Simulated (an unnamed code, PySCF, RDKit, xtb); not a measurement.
# Which structure has the formula CH3LiN−?, part 2 of 2

Only the formula CH3LiN− is given (charge -1). Aim: find the structure of lowest free energy at 1000 K, then its properties.

xtb, the unnamed code and PySCF; isolated molecules.

**11. Putting it together**

Energies in kcal/mol from c217a; G adds the thermal terms to the CCSD(T)/def2-TZVPPD energy. The columns left of the relaxed level are at the tight-binding geometries.

```tsv
label	SMILES	spin	GFN2-xTB	HF/STO-3G	r2SCAN-D4/def2-SVPD	BLYP-D3(BJ)/def2-SVPD	HF/def2-TZVPPD	MP2/def2-TZVPPD	CCSD(T)/def2-TZVPPD	G	share at equilibrium	T1
c217a	[LiH][N][CH2] ‡	singlet	0.0	0.0	0.0	0.0	0.0	0.0	0.0	0.0	99.9 %	0.015
c257	[LiH][CH][NH] ‡	singlet	22.6	19.1	16.6	16.4	14.5	15.5	14.2	14.9	0.1 %	0.014
c192a	[LiH]1[CH][NH]1 ‡	singlet	13.2	8.0	14.0	15.8	14.5	15.7	14.3	16.2	< 0.1 %	0.015
```

‡ marks the bonded skeleton alone, with all bonds drawn single: no Lewis structure was assigned that passes a check against the bond lengths.

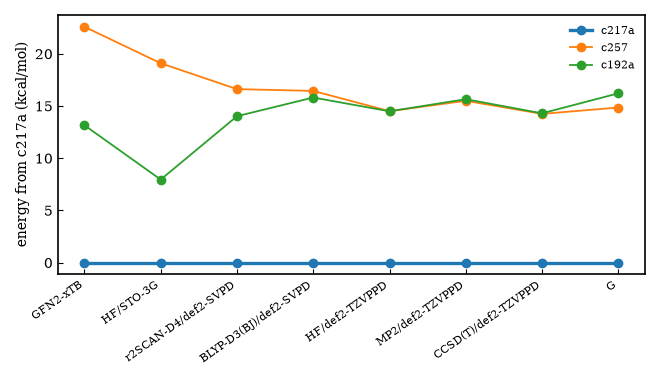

The finalists at each level, measured from c217a.

Lowest found: c217a, `[LiH][N][CH2]` ‡, a singlet of point group C2v. Bond lengths: C1–N3 1.255 Å, Li2–N3 1.841 Å, Li2–H4 1.730 Å, C1–H5 1.146 Å, C1–H6 1.146 Å. Angles: C1–N3–Li2 179.7°, N3–C1–H5 125.0°, N3–C1–H6 125.0°, N3–Li2–H4 179.9°, H5–C1–H6 110.0°.

```xyz
6

C    -0.7502   -3.0156    0.3023
Li   -1.6811   -0.0665    0.1533
N    -1.1238   -1.8191    0.2412
H    -2.2055    1.5801    0.0730
H     0.2398   -3.3728    0.7568
H    -1.3488   -3.9119   -0.0881
```

‡ marks the bonded skeleton alone, with all bonds drawn single: no Lewis structure was assigned that passes a check against the bond lengths.

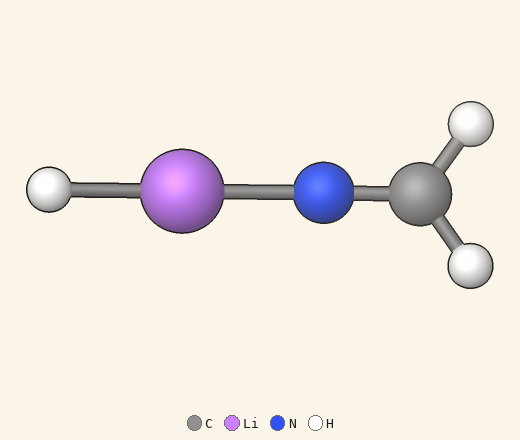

The lowest structure found, seen from a chosen angle (carbon grey, lithium purple, nitrogen blue, hydrogen white).

**12. Density, orbitals and dipole (PBE0/def2-TZVPD)**

The input, input.yaml:

```yaml
crystal:
  periodic: [false, false, false]
  atoms:
    - {symbol: C, position_ang: [-0.750156, -3.015632, 0.302308]}
    - {symbol: Li, position_ang: [-1.681055, -0.066455, 0.153344]}
    - {symbol: "N", position_ang: [-1.123782, -1.819051, 0.241207]}
    - {symbol: H, position_ang: [-2.205545, 1.580116, 0.072976]}
    - {symbol: H, position_ang: [0.239769, -3.372790, 0.756759]}
    - {symbol: H, position_ang: [-1.348795, -3.911864, -0.088121]}
basis:
  gaussian:
    orbitals: def2-TZVPD
total_charge: -1
hamiltonian:
  xc: {name: PBE0}
output:
  forces: true
  orbitals: {seedname: orbitals}
```

Started as:

```bash
$ dft run input.yaml --threads 1 --pin off --max-ram 2610MiB --events-out events.jsonl --progress --plain --runs-dir runs
```

The log of the run, shortened:

```text
Warning: RAYON_NUM_THREADS=1 ignored (pool sized by the plan → 1); use --threads N
Functional definition: PBE0
  name "PBE0"
[...]
671 factors; their error is unknown
[...]
mean field -2777.29179487 eV, -102.0635909455 hartree, gradient 4.4e-5 eV, S^2 0.000000; 0 other end points of the search recorded, 0 dependent functions left out
[...]
reference -2777.29185605 eV, -102.0635931938 hartree; 10, 10 occupied and 108, 108 virtual orbitals, 671 factors
Total energy: -2777.29185605 eV, -102.0635931938 hartree
Atom 0 at    -0.750156    -3.015632     0.302308 Å, force    -0.229858     0.735977    -0.038259 eV/Å
Atom 1 at    -1.681055    -0.066455     0.153344 Å, force     0.027110    -0.084610     0.004433 eV/Å
Atom 2 at    -1.123782    -1.819051     0.241207 Å, force     0.403063    -1.295656     0.067420 eV/Å
Atom 3 at    -2.205545     1.580116     0.072976 Å, force    -0.004759     0.016116    -0.001206 eV/Å
Atom 4 at     0.239769    -3.372790     0.756759 Å, force    -0.437383     0.199243    -0.196774 eV/Å
Atom 5 at    -1.348795    -3.911864    -0.088121 Å, force     0.241828     0.428930     0.164387 eV/Å
Dipole moment:     0.551394    -1.741591     0.086271 e Å
```

Run time: 3.6 s. Hardware: 1 thread of Intel Xeon at 2.50GHz (Skylake/Cascade Lake), shared host.

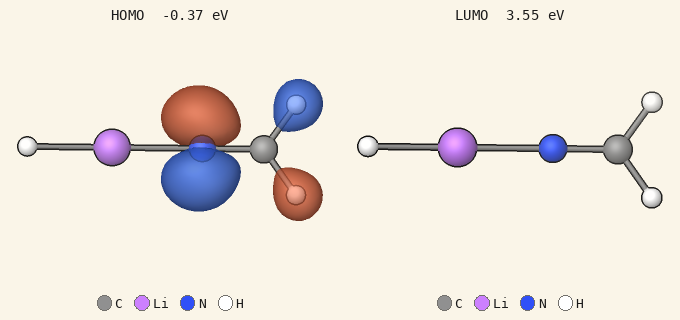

Frontier orbitals of this run, surfaces at ±0.2 Å^-3/2.

**13. Frequencies after a tight-binding relaxation (GFN2-xTB)**

The input, start.xyz:

```xyz
6
c217a
C     -0.750156    -3.015632     0.302308
Li    -1.681055    -0.066455     0.153344
N     -1.123782    -1.819051     0.241207
H     -2.205545     1.580116     0.072976
H      0.239769    -3.372790     0.756759
H     -1.348795    -3.911864    -0.088121
```

Started as:

```bash
$ xtb start.xyz --gfn 2 --ohess tight --chrg -1
```

The log of the run, shortened:

```text
* xtb version 6.7.1
[...]
          :  # basis functions                  15          :
[...]
          :  # electrons                        14          :
[...]
          :  Hamiltonian                  GFN2-xTB          :
[...]
          :  net charge                         -1          :
          :  unpaired electrons                  0          :
[...]
   *** convergence criteria satisfied after 12 iterations ***
[...]
   *** GEOMETRY OPTIMIZATION CONVERGED AFTER 9 ITERATIONS ***
[...]
   *** convergence criteria satisfied after 3 iterations ***
[...]
         ::                     SUMMARY                     ::
         :::::::::::::::::::::::::::::::::::::::::::::::::::::
         :: total energy              -7.011035939996 Eh    ::
         :: gradient norm              0.000118413478 Eh/a0 ::
         :: HOMO-LUMO gap              2.601901852248 eV    ::
         ::.................................................::
         :: SCC energy                -7.106736557893 Eh    ::
         :: -> isotropic ES            0.147719697719 Eh    ::
         :: -> anisotropic ES          0.018299153404 Eh    ::
         :: -> anisotropic XC          0.011888269213 Eh    ::
         :: -> dispersion             -0.003300301062 Eh    ::
         :: repulsion energy           0.095700617897 Eh    ::
         :: add. restraining           0.000000000000 Eh    ::
         :: total charge              -1.000000000000 e     ::
         :::::::::::::::::::::::::::::::::::::::::::::::::::::
[...]
         7        2.0000           -0.0936489              -2.5483 (HOMO)
         8                          0.0019691               0.0536 (LUMO)
[...]
     #   Z          covCN         q      C6AA      α(0)
     1   6 C        2.767     0.096    25.857     8.328
     2   3 Li       1.547     0.239    40.200    19.177
     3   7 N        1.618    -0.533    34.992     8.710
     4   1 H        0.811    -0.505   127.073    17.700
     5   1 H        0.914    -0.148     7.601     4.312
     6   1 H        0.914    -0.148     7.598     4.311
[...]
          | TOTAL ENERGY               -7.011035939998 Eh   |
          | TOTAL ENTHALPY             -6.976773334495 Eh   |
          | TOTAL FREE ENERGY          -7.009344432623 Eh   |
          | GRADIENT NORM               0.000118342716 Eh/α |
[...]
```

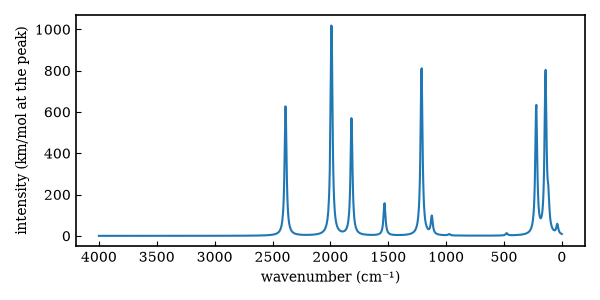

Harmonic infrared spectrum, unscaled, lines broadened by 10 cm⁻¹.

**14. Electronic excitations (TD-PBE0/def2-SVPD)**

An in-house driver calls PySCF's response routines at TD-PBE0/def2-SVPD; it has no typed input.

The log of the run:

```text
coarse grid: 5088 points
cycle   1  E = -101.8196374815  dE = -7.099e-02  |g| = 6.567e-01  |ddm| = 2.319e+00
cycle   2  E = -101.3597801463  dE =  4.599e-01  |g| = 1.437e+00  |ddm| = 1.926e+00
cycle   3  E = -101.9495800495  dE = -5.898e-01  |g| = 7.449e-02  |ddm| = 1.355e+00
cycle   4  E = -101.9516956043  dE = -2.116e-03  |g| = 3.157e-02  |ddm| = 1.609e-01
cycle   5  E = -101.9520587661  dE = -3.632e-04  |g| = 1.071e-02  |ddm| = 5.137e-02
cycle   6  E = -101.9520936444  dE = -3.488e-05  |g| = 1.938e-03  |ddm| = 1.351e-02
cycle   7  E = -101.9520947925  dE = -1.148e-06  |g| = 3.160e-04  |ddm| = 3.680e-03
final grid: 49168 points
cycle   8  E = -101.9569008045  dE = -2.114e-05  |g| = 6.796e-03  |ddm| = 4.194e-02
cycle   9  E = -101.9568745590  dE =  2.625e-05  |g| = 1.266e-02  |ddm| = 1.559e-02
cycle  10  E = -101.9569121913  dE = -3.763e-05  |g| = 1.643e-03  |ddm| = 9.591e-03
cycle  11  E = -101.9569129031  dE = -7.118e-07  |g| = 1.929e-04  |ddm| = 1.586e-03
cycle  12  E = -101.9569129120  dE = -8.898e-09  |g| = 5.491e-05  |ddm| = 2.404e-04
cycle  13  E = -101.9569129129  dE = -8.984e-10  |g| = 4.700e-06  |ddm| = 7.501e-05
converged SCF energy = -101.9569129129

Static polarisability (au): isotropic 69.594, principal 55.234 67.768 85.779

Singlet excitations
state   eV       nm        f      main configurations
  1   2.8266    438.6   0.00000   H->L+4 0.61, H->L+1 0.39
  2   2.9999    413.3   0.00759   H->L 0.95
  3   3.4662    357.7   0.06944   H->L+2 0.98
  4   3.4824    356.0   0.00000   H->L+1 0.61, H->L+4 0.38
  5   3.8973    318.1   0.16073   H-1->L+1 1.00
  6   3.9679    312.5   0.17749   H-1->L+2 0.80, H->L+3 0.18
  7   3.9924    310.6   0.00179   H->L+3 0.71, H-1->L+2 0.20
  8   4.0062    309.5   0.01627   H-1->L 0.95

Triplet excitations (Tamm-Dancoff, eV): 2.2762 2.9263 3.2328
```

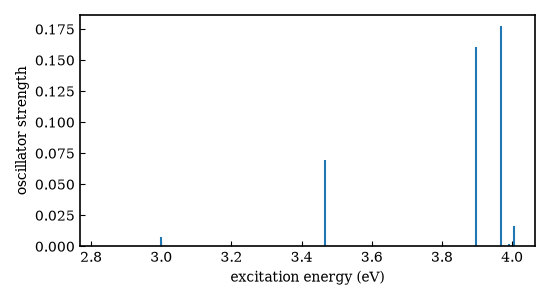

Vertical excitations as sticks.

The roots found:

```tsv
excited state	energy (eV)	strength
1	2.827	0.0000
2	3.000	0.0076
3	3.466	0.0694
4	3.482	0.0000
5	3.897	0.1607
6	3.968	0.1775
7	3.992	0.0018
8	4.006	0.0163
```

**15. NMR shieldings (GIAO PBE0/pcSseg-1)**

An in-house driver calls PySCF's response routines at GIAO PBE0/pcSseg-1; it has no typed input.

The log of the run:

```text
coarse grid: 5088 points
cycle   1  E = -101.8755612393  dE = -5.731e-02  |g| = 6.663e-01  |ddm| = 1.865e+00
cycle   2  E = -101.4806337078  dE =  3.949e-01  |g| = 1.392e+00  |ddm| = 3.139e+00
cycle   3  E = -102.0040276031  dE = -5.234e-01  |g| = 8.535e-02  |ddm| = 2.410e+00
cycle   4  E = -102.0060995086  dE = -2.072e-03  |g| = 4.829e-02  |ddm| = 1.433e-01
cycle   5  E = -102.0066943922  dE = -5.949e-04  |g| = 1.079e-02  |ddm| = 4.348e-02
cycle   6  E = -102.0067370083  dE = -4.262e-05  |g| = 1.822e-03  |ddm| = 1.495e-02
cycle   7  E = -102.0067378890  dE = -8.807e-07  |g| = 3.197e-04  |ddm| = 3.011e-03
final grid: 49168 points
cycle   8  E = -102.0114929341  dE = -2.430e-05  |g| = 7.172e-03  |ddm| = 1.813e-02
cycle   9  E = -102.0114671119  dE =  2.582e-05  |g| = 1.299e-02  |ddm| = 1.906e-02
cycle  10  E = -102.0115047136  dE = -3.760e-05  |g| = 1.771e-03  |ddm| = 1.239e-02
cycle  11  E = -102.0115055026  dE = -7.890e-07  |g| = 2.244e-04  |ddm| = 1.258e-03
cycle  12  E = -102.0115055148  dE = -1.213e-08  |g| = 5.621e-05  |ddm| = 2.069e-04
cycle  13  E = -102.0115055157  dE = -9.167e-10  |g| = 4.916e-06  |ddm| = 7.713e-05
converged SCF energy = -102.0115055157

GIAO shielding tensors (ppm)
atom      isotropic    diamagn.    paramagn.     s11        s22        s33       span
  0 C       48.553     251.426    -202.873    -70.255     93.463    122.450    192.705
  1 Li      85.576     103.461     -17.884     82.298     83.426     91.005      8.707
  2 N     -387.549     332.793    -720.342  -1058.733   -328.762    224.848   1283.581
  3 H       26.122      27.156      -1.034     25.755     26.001     26.610      0.855
  4 H       20.560      29.992      -9.432     17.640     18.549     25.492      7.852
  5 H       20.556      26.041      -5.485     17.635     18.540     25.494      7.859
```

Isotropic shieldings (absolute, not shifts):

```tsv
atoms	shielding (ppm)
C1	48.6
Li2	85.6
N3	-387.5
H4	26.12
H5	20.56
H6	20.56
```

**16. One electron fewer at the same geometry (PBE0/def2-TZVPD)**

The input, input.yaml:

```yaml
basis:
  gaussian: {orbitals: def2-TZVPD}
crystal:
  periodic: [false, false, false]
  atoms:
    - {symbol: C, position_ang: [-0.750156, -3.015632, 0.302308]}
    - {symbol: Li, position_ang: [-1.681055, -0.066455, 0.153344]}
    - {symbol: N, position_ang: [-1.123782, -1.819051, 0.241207]}
    - {symbol: H, position_ang: [-2.205545, 1.580116, 0.072976]}
    - {symbol: H, position_ang: [0.239769, -3.372790, 0.756759]}
    - {symbol: H, position_ang: [-1.348795, -3.911864, -0.088121]}
magnetization: {spin_polarized: true, initial_magnetization: 1}
hamiltonian: {xc: pbe0}
```

Started as:

```bash
$ dft run input.yaml --threads 1 --pin off --max-ram 2610MiB --events-out events.jsonl --progress --plain --runs-dir runs
```

The log of the run:

```text
Warning: RAYON_NUM_THREADS=1 ignored (pool sized by the plan → 1); use --threads N
[... 2 set-up lines as earlier in the session ...]
  parameter a = 0.25
  parameter kappa = 0.804
  parameter beta = 0.06672455060314922
  exchange = (1 - a)*pbe_x(kappa = kappa, mu = beta*pi^2/3) + a*exact_x
  correlation = pbe_c(beta = beta)
671 factors; their error is unknown
mean field evaluation 1: about -2765.5458 eV, gradient 4.3e1 eV
mean field evaluation 2: about -2714.7068 eV, gradient 8.8e1 eV
mean field evaluation 4: about -2773.7494 eV, gradient 9.2e0 eV
mean field evaluation 8: about -2774.1336 eV, gradient 1.1e-1 eV
mean field evaluation 16: about -2774.1336 eV, gradient 5.1e-4 eV
mean field evaluation 32: about -2774.3022 eV, gradient 4.8e0 eV
mean field -2774.97961038 eV, -101.9786197326 hartree, gradient 3.2e-5 eV, S^2 0.767780; 6 other end points of the search recorded, 0 dependent functions left out
reference -2774.97965791 eV, -101.9786214793 hartree; 10, 9 occupied and 108, 109 virtual orbitals, 671 factors
Total energy: -2774.97965791 eV, -101.9786214793 hartree
```

Wall time 44 s (1 thread of Intel Xeon at 2.50GHz (Skylake/Cascade Lake), shared host).

Difference from the parent: 2.31 eV.

**17. The triplet at the same geometry (PBE0/def2-TZVPD)**

input.yaml, as its differences from that of step 16:

```diff
@@ -1,3 +1 @@
-basis:
-  gaussian: {orbitals: def2-TZVPD}
 crystal:
@@ -11,3 +9,6 @@
     - {symbol: H, position_ang: [-1.348795, -3.911864, -0.088121]}
-magnetization: {spin_polarized: true, initial_magnetization: 1}
+basis:
+  gaussian: {orbitals: def2-TZVPD}
+total_charge: -1
 hamiltonian: {xc: pbe0}
+magnetization: {spin_polarized: true, initial_magnetization: 2}
```

Started as:

```bash
$ dft run input.yaml --threads 1 --pin off --max-ram 2610MiB --events-out events.jsonl --progress --plain --runs-dir runs
```

The log of the run, shortened:

```text
Warning: RAYON_NUM_THREADS=1 ignored (pool sized by the plan → 1); use --threads N
[... 7 set-up lines as earlier in the session ...]
671 factors; their error is unknown
mean field evaluation 1: about -2773.6427 eV, gradient 1.1e1 eV
mean field evaluation 2: about -2766.4167 eV, gradient 2.2e1 eV
mean field evaluation 4: about -2774.6777 eV, gradient 4.9e0 eV
mean field evaluation 8: about -2775.1352 eV, gradient 2.4e-1 eV
mean field evaluation 16: about -2775.1425 eV, gradient 3.2e-3 eV
mean field evaluation 32: about -2772.9517 eV, gradient 1.2e1 eV
mean field -2775.14254195 eV, -101.9846073574 hartree, gradient 4.6e-6 eV, S^2 2.007660; 9 other end points of the search recorded, 0 dependent functions left out
reference -2775.14259875 eV, -101.9846094450 hartree; 11, 9 occupied and 107, 109 virtual orbitals, 671 factors
Total energy: -2775.14259875 eV, -101.9846094450 hartree
```

It took 26 s on 1 thread of Intel Xeon at 2.50GHz (Skylake/Cascade Lake), shared host.

It lies 2.15 eV above the singlet.

**18. Stability of the closed-shell solution (PBE0/def2-SVP)**

The input, calc.py:

```python
from pyscf import gto, dft

molecule = gto.M(
    atom='''
C       -0.750156      -3.015632       0.302308
Li      -1.681055      -0.066455       0.153344
N       -1.123782      -1.819051       0.241207
H       -2.205545       1.580116       0.072976
H        0.239769      -3.372790       0.756759
H       -1.348795      -3.911864      -0.088121
''',
    verbose=3,
    spin=0,
    basis='def2-svp',
    max_memory=1860,
    charge=-1,
)

mf = dft.RKS(molecule)
mf.xc = 'pbe0'
mf = mf.density_fit(auxbasis='def2-universal-jkfit')
mf.grids.level = 3
mf.max_cycle = 100
mf.kernel()
if not mf.converged:
    mf = mf.newton().run(mf.mo_coeff, mf.mo_occ)

energy = mf.e_tot
print('E(%s) = %.9f' % ('PBE0', energy))
mo_i, mo_e, stable_i, stable_e = mf.stability(internal=True, external=True, return_status=True)
print('stable: internal', stable_i, 'external', stable_e)
```

Started as:

```bash
$ OMP_NUM_THREADS=1 python calc.py
```

The log of the run:

```text
converged SCF energy = -101.944674825612
E(PBE0) = -101.944674826
<class 'pyscf.df.df_jk.DFRKS'> wavefunction is stable in the internal stability analysis
<class 'pyscf.df.df_jk.DFRKS'> wavefunction is stable in the real -> complex stability analysis
<class 'pyscf.df.df_jk.DFRKS'> wavefunction is stable in the RHF/RKS -> UHF/UKS stability analysis
stable: internal True external True
```

**19. Outcome**

What follows sums up all 2 parts.

| quantity | value |
| --- | --- |
| lowest structure found | [LiH][N][CH2] ‡, singlet, C2v |
| next finalist | [LiH][CH][NH] ‡, singlet, 14.9 kcal/mol higher in G |
| share at equilibrium, among the finalists | 99.9 % |
| funnel | 27 starts, 18 minima at GFN2-xTB, 10 screening runs, 4 relaxed, 3 ranked |
| harmonic wavenumbers, lowest and highest (BLYP-D3(BJ)/def2-SVPD) | 77 and 2550 cm⁻¹ |
| rotational constants, same geometry | 9.48, 0.2698, 0.2623 cm⁻¹ |
| HOMO energy (PBE0/def2-TZVPD) | -0.37 eV |
| LUMO energy (PBE0/def2-TZVPD) | 3.55 eV |
| HOMO–LUMO gap (to an unbound level, set by the basis) (PBE0/def2-TZVPD) | 3.92 eV |
| lowest excitation (TD-PBE0/def2-SVPD) | 2.83 eV (f = 0.000) |
| strongest of the states computed, same level | 3.97 eV (f = 0.177) |
| lowest triplet excitation, same level, Tamm-Dancoff | 2.28 eV |
| vertical detachment energy | 2.31 eV |
| vertical triplet less singlet | +2.15 eV |

In words: `[LiH][N][CH2]` ‡ comes out lowest. The margin of 14.9 kcal/mol over the next finalist is beyond the usual error of the last level; it says nothing of structures that weren't ranked. GFN2-xTB, HF/STO-3G, r2SCAN-D4/def2-SVPD, BLYP-D3(BJ)/def2-SVPD, HF/def2-TZVPPD and MP2/def2-TZVPPD already put its bonding pattern lowest among the structures in one piece. A loose complex, c131a, lay -0.4 kcal/mol from the best structure in one piece at the screening level; it was neither relaxed nor ranked, and may be the true minimum. In an anion, excitations above the detachment energy lie in the continuum and hang on the basis, so they needn't be bound states. The search is not exhaustive (a finite list of starts, one conformer a finalist), so a lower isomer can't be ruled out. Patterns outside the rules of the enumeration were met only by chance.

‡ marks the bonded skeleton alone, with all bonds drawn single: no Lewis structure was assigned that passes a check against the bond lengths.
